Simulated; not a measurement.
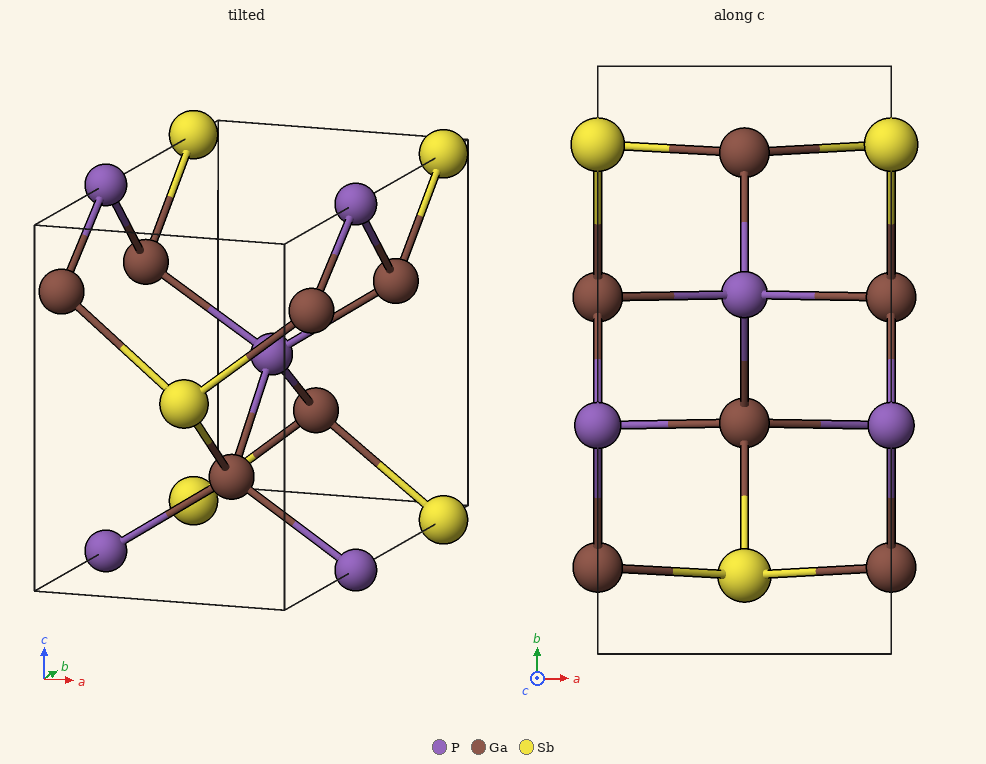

Crystal structure, ball-and-stick style, seen slightly off an axis and along the c axis. The conventional unit cell is outlined; an atom on or near a face, edge or corner is repeated at each equivalent position.

Ga2SbP, space group Pmn2_1 (No. 31), a = 4.10 Å, b = 8.21 Å, c = 5.76 Å, α = 90.00°, β = 90.00°, γ = 90.00°.

Level of theory and settings: difference of finished runs, DFT, r2SCAN, plane waves, PAW, a kinetic-energy cutoff of 500 eV.

### Is the electronic structure metallic or gapped?

A semiconductor at this level, with a gap of 0.65 eV.

Provenance: a structure type filled with these elements by a generator (whether the compound takes this form wasn't checked). Earlier steps of the study may have refined or changed the cell and positions. The program was used for an electronic-structure calculation on it.
